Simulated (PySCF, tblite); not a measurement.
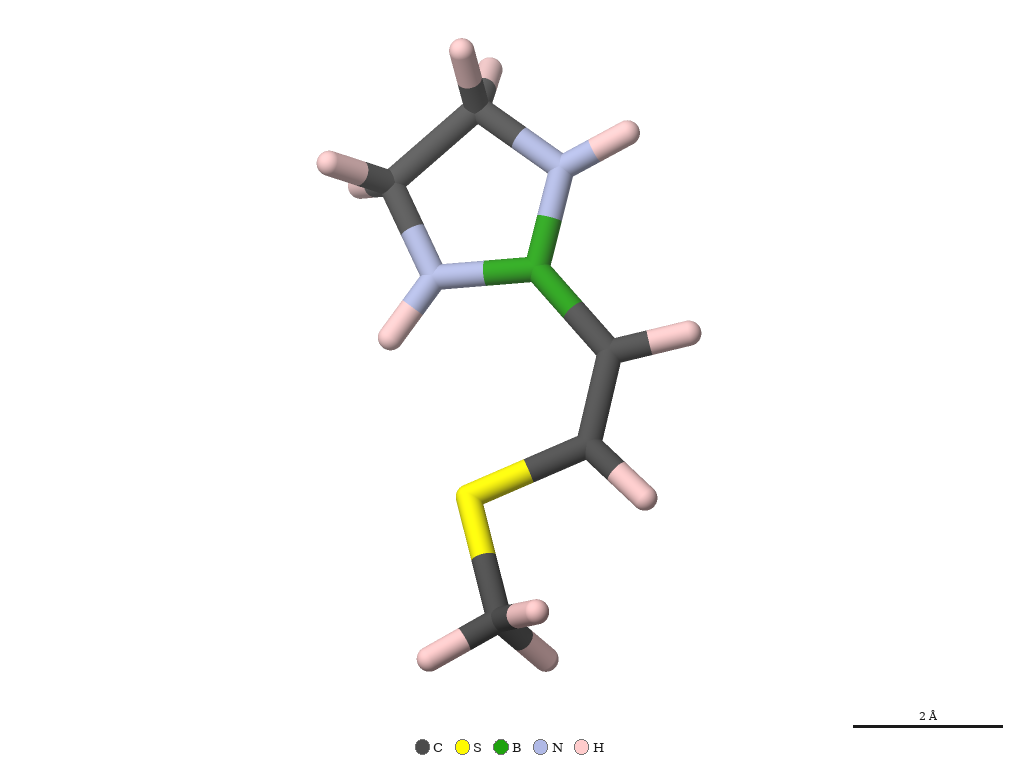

A stick model of a molecule.

Computed geometry: GFN2-xTB optimisation. A GFN2-xTB frequency run at this geometry shows a minimum.

Description:

The molecule is C5H11BN2S. As SMILES it reads `CS/C=C\B1NCCN1`. Independent rings (smallest set): 1 of 5 members. Among its groups: alkene, thioether. Coordination: 3 C tetrahedral; 1 S bent; 2 C trigonal planar; 1 B trigonal planar; 2 N trigonal planar.

The parts below concern this one geometry. Atoms keep their numbers from picture to picture.

**Geometry**

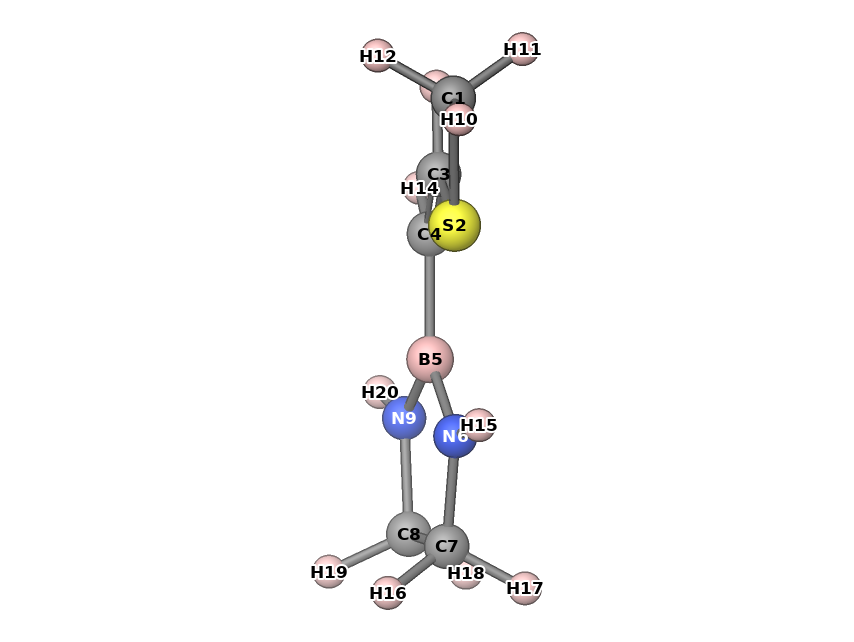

C8 lies behind C7. The molecule seen a little off the C7–C8 bond, C7 in front. Distant atoms are faded towards the background colour. A GFN2-xTB frequency run at this geometry shows a minimum.

**What is the torsion angle N6–C7–C8–N9? The sign is positive where the front bond must turn clockwise to cover the back bond.**

2°, synperiplanar (eclipsed). The bonds about C7–C8 are eclipsed.

**Charges**

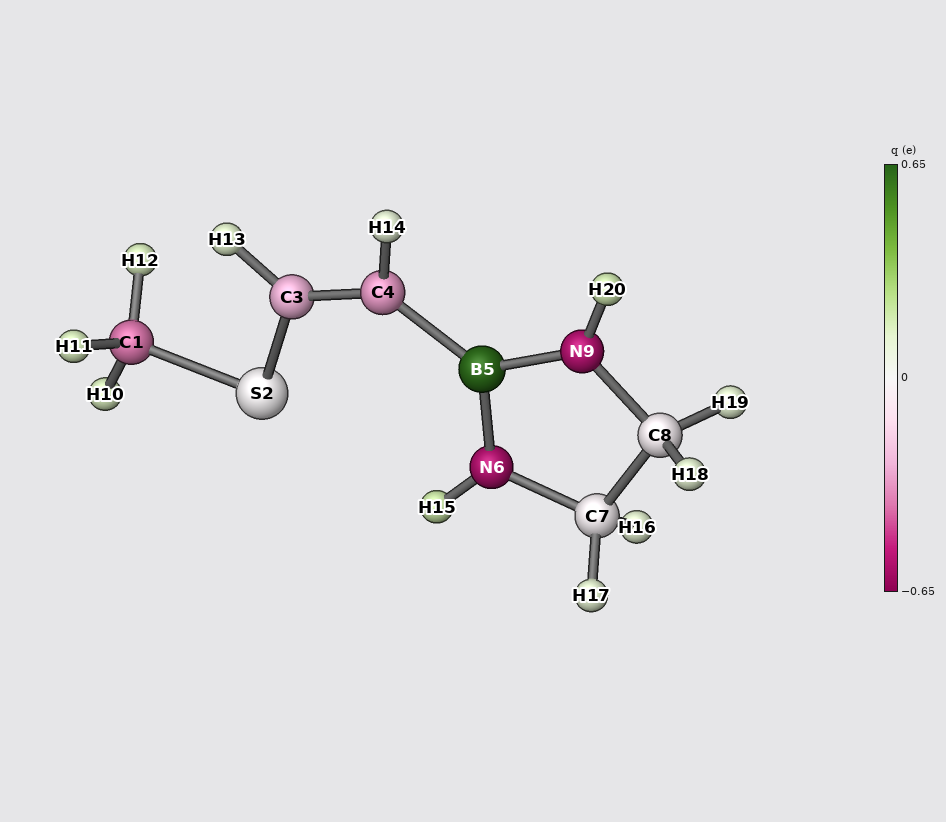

Atoms are coloured by their Mulliken charges. A GFN2-xTB frequency run at this geometry shows a minimum. Method: PBE0/pcSseg-1, gas phase (PySCF 2.14.0).

**Which atom carries the highest charge (most positive or least negative)?**

B5 (0.63 e).

**And the lowest?**

N6 (−0.56 e).

Give the Mulliken charges atom by atom.

```json
{"atom": "C1", "value (e)": "−0.38"}
{"atom": "S2", "value (e)": "−0.01"}
{"atom": "C3", "value (e)": "−0.26"}
{"atom": "C4", "value (e)": "−0.31"}
{"atom": "B5", "value (e)": "0.63"}
{"atom": "N6", "value (e)": "−0.56"}
{"atom": "C7", "value (e)": "−0.03"}
{"atom": "C8", "value (e)": "−0.03"}
{"atom": "N9", "value (e)": "−0.55"}
{"atom": "H10", "value (e)": "0.15"}
{"atom": "H11", "value (e)": "0.15"}
{"atom": "H12", "value (e)": "0.15"}
{"atom": "H13", "value (e)": "0.13"}
{"atom": "H14", "value (e)": "0.10"}
{"atom": "H15", "value (e)": "0.20"}
{"atom": "H16", "value (e)": "0.11"}
{"atom": "H17", "value (e)": "0.11"}
{"atom": "H18", "value (e)": "0.11"}
{"atom": "H19", "value (e)": "0.11"}
{"atom": "H20", "value (e)": "0.17"}
```

**Dipole moment**

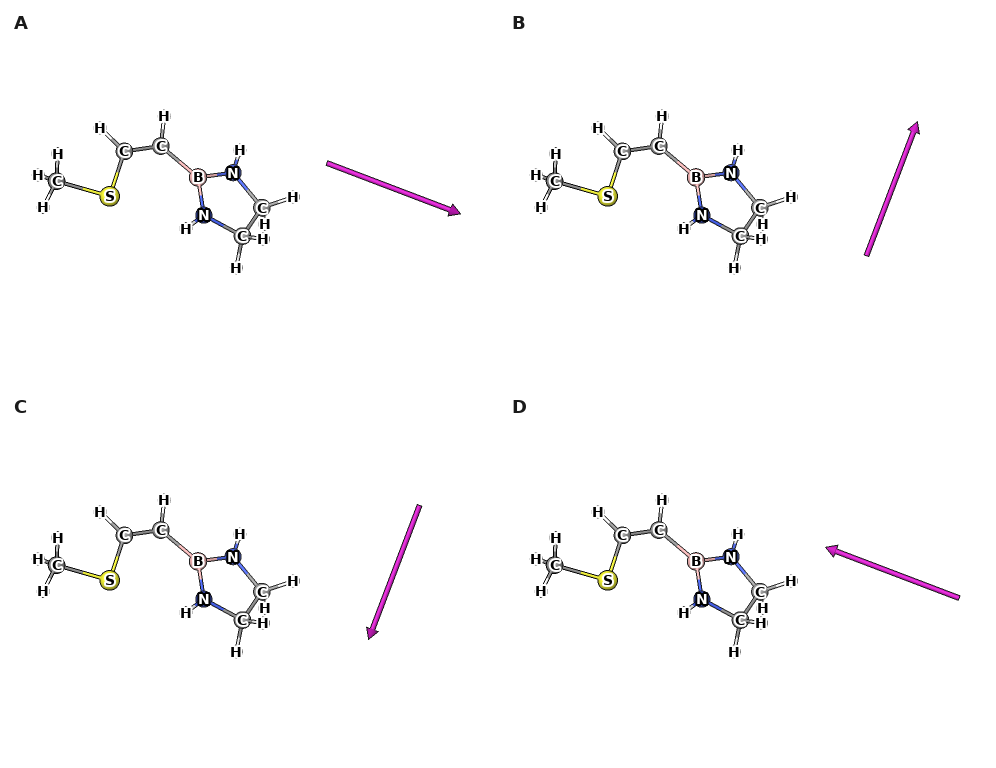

The same molecule four times, each with an arrow. A GFN2-xTB frequency run at this geometry shows a minimum. Method: PBE0/pcSseg-1, gas phase (PySCF 2.14.0).

**Which arrow points along the dipole moment, from the negative to the positive end?**

D. The dipole moment is 0.57 D.

**Ring current**

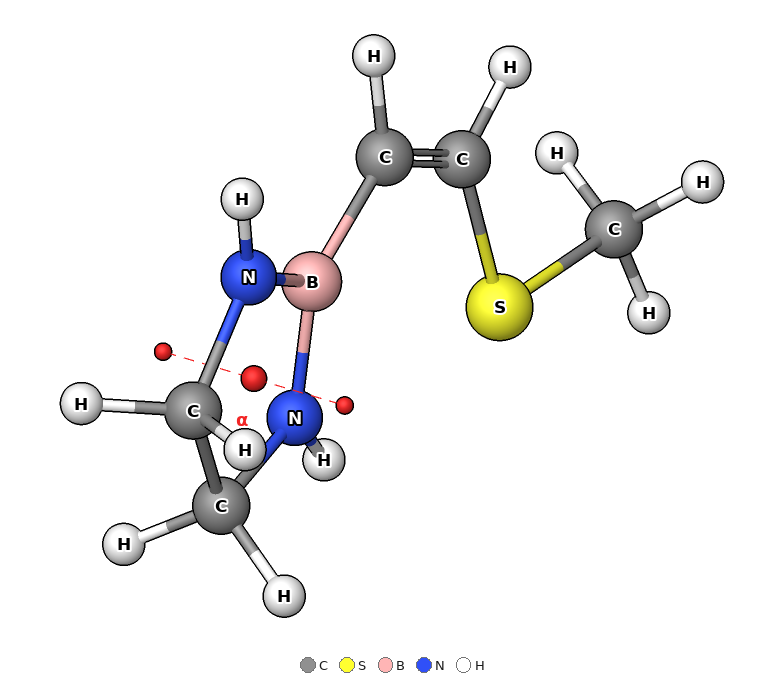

The small points mark where nucleus-independent chemical shifts (NICS) were computed: at the centre of each lettered ring and 1 Å above and below it. A GFN2-xTB frequency run at this geometry shows a minimum. Properties computed with GIAO PBE0/pcSseg-1 NMR shielding, non-relativistic, gas phase (PySCF 2.14.0).

Give NICS(0), NICS(1) and the out-of-plane component NICS(1)zz for each ring (means of the two sides).

```
ring  members  NICS(0)  NICS(1)  NICS(1)zz
   α    C2BN2     −5.1     −1.2       −1.4
```

Values in ppm.

**What do the values say about the ring currents?**

Ring α: weak, as in a non-aromatic ring. NICS is one index among several.

Mulliken values depend strongly on the basis set and can even reverse the polarity of a bond. The geometry is semi-empirical. Around B such bond lengths and angles can be off by a tenth of an ångström or more and by several degrees, and values that hang on the shape move with them.

Wall times with 20 atoms in the input: PBE0/pcSseg-1 NMR shielding in PySCF, 36 s, on one thread of Arm Neoverse V2. The hosts were shared with other jobs, which can slow a run.
